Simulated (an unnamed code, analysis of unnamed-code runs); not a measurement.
## What V_P adds to the absorption of BP (F-43m)

Aim: the independent-particle absorption of cells with V_P in several charge states. Model: a cell of 64 host atoms with 1 P taken out, relaxed beforehand.

Calculated with the unnamed code; plane-wave PAW DFT, r2SCAN; independent-particle dielectric function of a defect supercell.

### 1. The starting structure

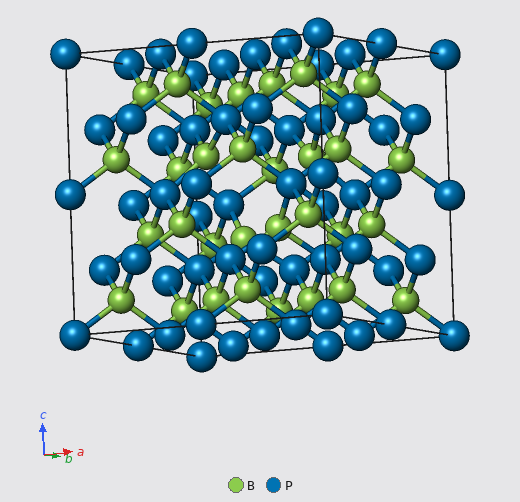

The starting structure, seen from a free direction (boron green, phosphorus blue). Bonds to atoms that aren't drawn are left out. Some periodic images of atoms are drawn too.

The cell holds 63 atoms: 32 B and 31 P. Its edges and angles: a = 9.073 Å, b = 9.073 Å, c = 9.073 Å, α = 90.0°, β = 90.0°, γ = 90.0°. It derives from BP (space group F-43m). Nearest the centre at fractional (0.375, 0.375, 0.375): B33 at 2.16 Å, B18 at 2.16 Å, B11 at 2.18 Å, B56 at 2.18 Å, P7 at 3.18 Å, P6 at 3.18 Å, P37 at 3.18 Å, P22 at 3.19 Å.

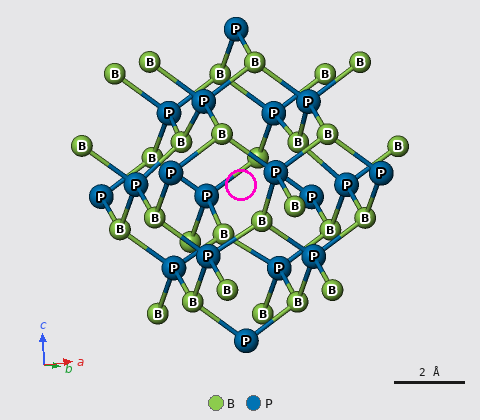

The atoms within 5 Å of the centre. A ring marks the centre wherever it is empty.

The cell's shortest repeat is 9.1 Å.

### 2. The defect cell, charge 0, moment 1

Transitions between the cell's levels are summed on a mesh, with many empty bands, at the relaxed structure of each charge.

File abs.q0_M1/input.yaml:

```yaml
crystal:
  lattice:
    - [9.07280782, 0.0, 0.0]
    - [0.0, 0.0, -9.07280782]
    - [0.0, 9.07280782, 0.0]
  atoms:
    - { symbol: B, position: [0.00016168983, 0.00048733188, 0.00059654068] }
    - { symbol: B, position: [0.00012886137, 0.25009002119, 0.25151457697] }
    - { symbol: B, position: [0.24976457527, 0.00045194258, 0.25151542108] }
    - { symbol: B, position: [0.25046971595, 0.25080043131, 0.00084447428] }
    - { symbol: P, position: [0.12476699697, 0.12509221075, 0.37652991077] }
    - { symbol: P, position: [0.12640490153, 0.37365717067, 0.12764264079] }
    - { symbol: P, position: [0.3733203843, 0.12673479918, 0.12764440985] }
    - { symbol: B, position: [-0.00091112688, -0.00059200002, 0.50022653727] }
    - { symbol: B, position: [-0.00016576247, 0.2502862316, 0.75103465588] }
    - { symbol: B, position: [0.24996023714, 0.00016552239, 0.75103721949] }
    - { symbol: B, position: [0.23613356961, 0.23646176196, 0.51281463814] }
    - { symbol: P, position: [0.12530736807, 0.12563960895, 0.8758745969] }
    - { symbol: P, position: [0.12617164386, 0.3752347051, 0.62462147704] }
    - { symbol: P, position: [0.37490583021, 0.12649801843, 0.62461937982] }
    - { symbol: P, position: [0.37514083396, 0.37546860102, 0.87549336211] }
    - { symbol: B, position: [0.00022183383, 0.50058276231, 0.00043946997] }
    - { symbol: B, position: [0.00023437936, 0.75036822386, 0.24976585774] }
    - { symbol: B, position: [0.23764051192, 0.51298177459, 0.23820805942] }
    - { symbol: B, position: [0.25001903943, 0.75036810946, 0.00045357468] }
    - { symbol: P, position: [0.12663642726, 0.62397647061, 0.3780096133] }
    - { symbol: P, position: [0.12554829716, 0.87539496553, 0.12585343142] }
    - { symbol: P, position: [0.37695592454, 0.62420193413, 0.12763975725] }
    - { symbol: P, position: [0.37514536623, 0.87546871359, 0.37577835648] }
    - { symbol: B, position: [8.062617e-05, 0.49958201043, 0.50083394293] }
    - { symbol: B, position: [0.00065245049, 0.74996335555, 0.75034543956] }
    - { symbol: B, position: [0.25088782455, 0.4997276805, 0.75004249017] }
    - { symbol: B, position: [0.25102802661, 0.75053314597, 0.5008403443] }
    - { symbol: P, position: [0.12589310591, 0.62470855596, 0.87556809189] }
    - { symbol: P, position: [0.12534391916, 0.87539443759, 0.6254053984] }
    - { symbol: P, position: [0.37537380281, 0.62441981522, 0.62460390445] }
    - { symbol: P, position: [0.37513135913, 0.87545643074, 0.8763988791] }
    - { symbol: B, position: [0.50025866295, 0.00055297589, 0.00044842157] }
    - { symbol: B, position: [0.51265467953, 0.23796342967, 0.23821453411] }
    - { symbol: B, position: [0.75005123039, 0.00055193329, 0.24976880557] }
    - { symbol: B, position: [0.75004247346, 0.25034230875, 0.00044821946] }
    - { symbol: P, position: [0.62365240956, 0.12695484121, 0.3780053519] }
    - { symbol: P, position: [0.62387454339, 0.37727903355, 0.12763924734] }
    - { symbol: P, position: [0.87506884756, 0.12587472638, 0.12585363043] }
    - { symbol: P, position: [0.87514528227, 0.37546752203, 0.37577650015] }
    - { symbol: B, position: [0.49926043175, 0.0004048565, 0.50083505187] }
    - { symbol: B, position: [0.49940134388, 0.25121078825, 0.75004329583] }
    - { symbol: B, position: [0.74963786424, 0.00097510853, 0.75034692976] }
    - { symbol: B, position: [0.75021028145, 0.25134661935, 0.50083775424] }
    - { symbol: P, position: [0.62438046656, 0.12621771498, 0.87557097321] }
    - { symbol: P, position: [0.6240950884, 0.37569288918, 0.6246020289] }
    - { symbol: P, position: [0.87507071394, 0.12566358365, 0.62540314295] }
    - { symbol: P, position: [0.87512167498, 0.37546016973, 0.87640041027] }
    - { symbol: B, position: [0.49981060417, 0.50013608033, 0.00083494796] }
    - { symbol: B, position: [0.50052426366, 0.7504853086, 0.25151164268] }
    - { symbol: B, position: [0.75016351179, 0.50084869068, 0.25150961068] }
    - { symbol: B, position: [0.75012207694, 0.7504484123, 0.00058977154] }
    - { symbol: P, position: [0.62549710191, 0.62581895863, 0.37652205032] }
    - { symbol: P, position: [0.62473591656, 0.87554096695, 0.12584982827] }
    - { symbol: P, position: [0.87521582802, 0.62505921665, 0.12584533537] }
    - { symbol: P, position: [0.87512608451, 0.87544761271, 0.37531811593] }
    - { symbol: B, position: [0.51403837737, 0.5143585216, 0.51269973728] }
    - { symbol: B, position: [0.50033371037, 0.75077092625, 0.75102972514] }
    - { symbol: B, position: [0.75043877386, 0.50065780428, 0.75102614644] }
    - { symbol: B, position: [0.75117076627, 0.75149740457, 0.50024410824] }
    - { symbol: P, position: [0.6249737309, 0.62529859926, 0.8758651874] }
    - { symbol: P, position: [0.6249427296, 0.87554284278, 0.62540898322] }
    - { symbol: P, position: [0.87521761078, 0.62526674655, 0.6254070374] }
    - { symbol: P, position: [0.87514123163, 0.87546573701, 0.87530788162] }
  host:
    repeats: [2, 2, 2]
    atoms:
      - { symbol: B, position: [0.0, 0.0, 0.0] }
      - { symbol: B, position: [0.0, 0.5, 0.5] }
      # ... 6 more atoms of the perfect host
basis:
  ecutwfc: 500
  xc_grid: 2
hamiltonian:
  xc: r2scan
kpoints:
  mp_grid: { grid: [1, 1, 1] }
magnetization:
  spin_polarized: true
  initial_magnetization: 1
  spin_locking: { lock_magnetization: hard }
scf:
  occupations: { method: fermi_dirac, width: 0.01 }
  max_iter: 60
  n_extra_bands: 138
output:
  optics:
    e_range: [0.0, 8.0]
    de: 0.025
    sigma: 0.15
    kdotp_interpolation: "off"
    nscf_kmesh: { grid: [2, 2, 2] }
checkpoint:
  read: "../q0_M1.relax_smeared.run"
```

On the command line:

```sh
$ dft run input.yaml --threads 4 --pin off --max-ram 7536MiB --backend cpu --events-out ev --progress --plain --runs-dir out
```

Numbers of over 12 decimals in the logs are rounded to 6 here.

Output:

```text
[... repeated set-up lines and file paths are left out, and long positions are rounded to six places ...]
Warning: the atoms were moved onto the symmetric positions of the space group found under crystal.symmetry.tolerance 1.0e-5 (fractional; [...]
Warning: This run holds its total moment fixed (magnetization.spin_locking.lock_magnetization: hard) and mixes its density by anderson or broyden (scf.mixing.algorithm, typed or taken by auto). [...]
Warning: checkpoint.read: the run can stay near the saved state's solution: 50 site(s) moved relative to the saved geometry (max |Δs| = 5.884e-6 fractional); [...]
scf.n_extra_bands = 138 over 126 filled bands (N_el = 251.0): the run solves 264 bands
Engine: dft, aarch64-unknown-linux-gnu
Pseudopotentials: kind: paw
Pseudopotential: B, paw, valence charge 3, recommended cutoff 500 eV (meta_gga), B.paw
Pseudopotential: P, paw, valence charge 5, recommended cutoff 500 eV (meta_gga), P.paw
Functional definition: r2SCAN
  parameter k0 = 0.174
  parameter k1 = 0.065
  parameter a1 = 4.9479
  exchange = r2scan_x(k0 = k0, k1 = k1, a1 = a1)
  correlation = r2scan_c
Crystal: 63 atoms, lattice volume = 746.836 Å³
Basis set: ecut = 500 eV, 18949 PW (Γ), exchange–correlation on 144×144×144 points (8 copies of the dense FFT grid, shifted against one another)
Bands: 264, of which v1, the nominal top of the filled ones, is band 126 counted from 1 (125 counted from 0)
Symmetry: 2 space group operations
Space group: Cm (ITA 8), of the structure as read, at distance tolerance 9.1e-5 Å
Magnetic group: BNS 8.32 (UNI 39), of the structure as read, at distance tolerance 9.1e-5 Å
k-points: 1
Non-local potential: B, projectors of the file, l = 0: 2, l = 1: 2, l = 2: 1
Non-local potential: P, projectors of the file, l = 0: 2, l = 1: 2, l = 2: 2
PAW form: soft (Blöchl's): semilocal exchange-correlation on the pseudo side does not see the compensation charge
PAW frozen core: B, regenerated for the run's functional (the file was generated under x = pbe(κ = 0.804, μ = 0.219515), c = pbe(β = 0.066725))
PAW frozen core: P, regenerated for the run's functional (the file was generated under x = pbe(κ = 0.804, μ = 0.219515), c = pbe(β = 0.066725))
PAW one-centre angular grid: B, 302 points (default); XC on 160 Gauss nodes
PAW one-centre angular grid: P, 302 points (default); XC on 160 Gauss nodes
Initial density: read from a saved state, or passed on in memory by an earlier SCF of this step, an earlier step, the calling program or the single point that the run made first, carried with its atoms to this geometry
Starting moments: Σ|m| = 1 μB on 63 of 63 sites; this step starts from the density that it was given
Initial wavefunctions: pseudopotential atomic-orbital guess
Functional: x = r2scan, c = r2scan; τ floored in thin density (d = 2e-4 eV/Å³)
iter 1 solved again at ethr=4.43e-8 eV; its pass at ethr=3.10e-3 eV (dr2=1.11e-4 eV) is discarded
SCF iter   1: F=—  HF=-28563.415877 eV  |F-HF|=—  |Δ(HF+E_count)|=         —  Δρ=4.38e-7 (↑4.38e-7 ↓4.09e-7)  dr2=1.90e-9  dr2_τ=1.52e-8  dr2_m=7.51e-10  M=1.000 μB ∫|m|=1.900 μB  β_m=1.20  ethr=4.43e-8  ⟨swp⟩=10.5  Hψ=5488  notcnv=0  defer=4
eigensolver tolerance schedule: the retry pair's looser diagonalisation over-reported the residual by 58541.56 of it (diagonalisation noise at 5.09 of the residual, at the tolerance the schedule requests for it); [...]
preconditioner: auto → Resta (q_TF=auto, 2.275 Å⁻¹)  ε∞=3.4  [insulator: Δε(μ)=0.310 eV  Ē_g=13.793 eV  σ=0.010 eV  W_gap=1.00  n_scr=146 (ndim 8)  ℏωp=21.5 eV  f_vac=0.000  D(μ)=0.00/eV (n_scr^D=0)  ε∞_Penn≈3.4]
spin=Collinear: Resta preconditioning applied to the charge; magnetization (m = ρ↑ − ρ↓) channel mixes plain (no charge-response kernel on spin).
SCF iter   2: F=—  HF=-28563.416467 eV  |F-HF|=—  |Δ(HF+E_count)|=   5.90e-4  Δρ=2.41e-7 (↑2.41e-7 ↓1.98e-7)  dr2=1.17e-9  dr2_τ=1.31e-11  dr2_m=5.54e-11  M=1.000 μB ∫|m|=1.900 μB  β_m=1.20  ethr=1.00e-12  ⟨swp⟩=4.5  Hψ=1283  notcnv=0  defer=4  κ⁻¹=1.0e0(r=1)
SCF iter   3: F=—  HF=-28563.416467 eV  |F-HF|=—  |Δ(HF+E_count)|=  4.80e-10  Δρ=1.67e-7 (↑1.67e-7 ↓1.50e-7)  dr2=6.59e-10  dr2_τ=2.18e-12  dr2_m=4.20e-12  M=1.000 μB ∫|m|=1.900 μB  β_m=1.20  ethr=1.00e-12  ⟨swp⟩=2.0  Hψ=351  notcnv=0  defer=4  κ⁻¹=9.4e-3(r=2)
SCF iter   4: F=—  HF=-28563.416467 eV  |F-HF|=—  |Δ(HF+E_count)|=  3.31e-10  Δρ=8.23e-8 (↑7.09e-8 ↓8.23e-8)  dr2=1.40e-10  dr2_τ=8.10e-13  dr2_m=7.13e-12  M=1.000 μB ∫|m|=1.900 μB  β_m=1.20  ethr=1.00e-12  ⟨swp⟩=2.0  Hψ=352  notcnv=0  defer=4  κ⁻¹=4.0e-3(r=3)
SCF iter   5: F=—  HF=-28563.416467 eV  |F-HF|=—  |Δ(HF+E_count)|=  1.20e-10  Δρ=5.37e-8 (↑5.37e-8 ↓4.84e-8)  dr2=1.00e-10  dr2_τ=3.69e-13  dr2_m=3.91e-12  M=1.000 μB ∫|m|=1.900 μB  β_m=1.20  ethr=1.00e-12  ⟨swp⟩=1.5  Hψ=269  notcnv=0  defer=4  κ⁻¹=5.4e-4(r=4)
SCF iter   6: F=—  HF=-28563.416467 eV  |F-HF|=—  |Δ(HF+E_count)|=  2.18e-11  Δρ=3.35e-8 (↑3.35e-8 ↓3.23e-8)  dr2=3.00e-11  dr2_τ=1.30e-13  dr2_m=5.87e-13  M=1.000 μB ∫|m|=1.900 μB  β_m=1.20  ethr=1.00e-12  ⟨swp⟩=2.0  Hψ=348  notcnv=0  defer=4  κ⁻¹=2.7e-4(r=5)
SCF iter   7: F=—  HF=-28563.416467 eV  |F-HF|=—  |Δ(HF+E_count)|=  3.64e-11  Δρ=2.23e-8 (↑2.23e-8 ↓1.39e-8)  dr2=1.22e-11  dr2_τ=1.16e-13  dr2_m=1.19e-12  M=1.000 μB ∫|m|=1.900 μB  β_m=1.20  ethr=1.00e-12  ⟨swp⟩=1.0  Hψ=265  notcnv=0  defer=4  κ⁻¹=1.3e-4(r=6)
SCF iter   8: F=-28563.416467 eV  HF=-28563.416467 eV  |F-HF|=7.28e-12  |Δ(HF+E_count)|=  1.46e-11  Δρ=6.62e-9 (↑6.18e-9 ↓6.62e-9)  dr2=1.40e-12  dr2_τ=4.14e-15  dr2_m=4.36e-14  M=1.000 μB ∫|m|=1.900 μB  ethr=1.00e-12  ⟨swp⟩=15.5  Hψ=2762  notcnv=0
SCF 1 converged in 8 iterations: F = -28563.416467 eV  dr2 = 1.40e-12
[...]
this state was not tested for a lower state beside it, because the mixer in use, unlike msr1, does not test its closes by its own steps (another_mixer; see scf.mixing.algorithm and scf.lower_state_search)
NSCF: frozen V_eff on 6 k-points
SCF converged after 8 iterations
Magnetization: 1.0000 μB (126.0000 up, 125.0000 down)
Absolute magnetization: 1.9078 μB (∫|ρ↑−ρ↓|, with the PAW one-centre terms)
Spin contamination: 0.1203 ħ² per cell (⟨S²⟩ above its minimum at these occupations)
Per-site moments (μB) at R_I (Å): [(-0.000300776, 0.810326), (0.00314707, 0.807538), (0.00314707, 0.807538), [... 60 left out ...]
Free energy (F): -28563.416467 eV
Harris-Foulkes:  -28563.416467 eV  (|F-HF|=7.28e-12)
Internal energy: -28563.416467 eV  (E = F + TS)
E sigma→0 (E₀):  -28563.416467 eV
Entropy (-TS):   -0.000000 eV (-0.000 meV/atom)
Fermi energy:    10.203972 (↑ 10.243190, ↓ 9.513266) eV
--- Per-component energies (eV) ---
  E_band       = 542.060822
  E_kinetic    = 3828.664676
  E_local      = -2398.410633  (includes V_loc(G=0)·N_el)
  E_nonlocal   = 1379.443191
  E_hartree    = 650.491234
  E_xc         = -2854.225039
  E_vxc        = -3391.173858  (∫ρ·V_xc dr)
  E_paw        = -20411.366604  (= ΣΔE_a)
  E_vpaw       = -332.276056  (= ΣTr[D̂ρ^β])
  E_aug_tail   = -0.000033  (compensation charges beyond the density's cutoff)
  E_vtau       = 154.831065  (kinetic-family band-sum trace: ∫τ·v_τ [+ j·A + Jᵃ·Aᵃ] dr)
  E_ewald      = -8754.607008
  E_core_change = -3.406253  (= ΣΔE_core)
  E_smearing   = -0.000000  (= −TS)
  E_closure    = 0.000000  (closes the sum)
  Σ components = -28563.416467   (vs F -28563.416467, Δ=0.00e0)
--- Band table (eV) ---
  k-point 0 ↑: bands = ["-7.2828", "-5.7964", "-5.7856", "-5.7794", [... 256 left out ...] "20.7891", "20.7935", "21.5299", "21.5916"]
  k-point 0 ↓: bands = ["-7.2711", "-5.7940", "-5.7861", "-5.7694", [... 256 left out ...] "20.8479", "20.8843", "21.5816", "21.6164"]
```

Run time: 3.8 min. Hardware: 4 threads of Arm Neoverse V2, shared host; peak memory 5.1 GiB.

The column dr2 measures how far the density is from self-consistency, as an energy; F and HF (Harris–Foulkes) agree once it is small.

### 3. The defect cell, charge +1

abs.qp1/input.yaml differs from abs.q0_M1/input.yaml in the positions (at this state's minimum) and in:

```yaml
total_charge: 1
checkpoint:
  read: "../qp1.relax_smeared.run"
```

Left out against it: magnetization.

Output:

```text
[...]
Warning: at least one further symmetry operation maps every atom of the structure, as the run holds it, onto an atom to within 1.40e-5 (fractional), and is not used: to satisfy it, and what else the atoms miss by up to 2.00e-5, twice [...]
[...]
Crystal: 63 atoms, lattice volume = 746.836 Å³
[...]
SCF 1 converged in 6 iterations: F = -28573.642509 eV  dr2 = 4.17e-12
[...]
NSCF: frozen V_eff on 6 k-points
SCF converged after 6 iterations
Free energy (F): -28573.642509 eV
[...]
Internal energy: -28573.642509 eV  (E = F + TS)
E sigma→0 (E₀):  -28573.642509 eV
Fermi energy:    9.541455 eV
[...]
--- Band table (eV) ---
[...]
```

Wall time 1.9 min (4 threads); peak memory 4.6 GiB.

[end of part 1 of 2]

[Logs are printed without paths, hosts, clocks, repeated set-up lines and the standing remarks that a program may print on its own settings, such as how far it seeks lower states.]

[Hosts, paths, dates, database ids (printed as entryN), source tags and the programs' standing remarks are cut or masked in the printed files.]

[For some hosts the program warned that the k-mesh of the response run may be too coarse for force constants and the static dielectric constant; such warnings are not shown here.]
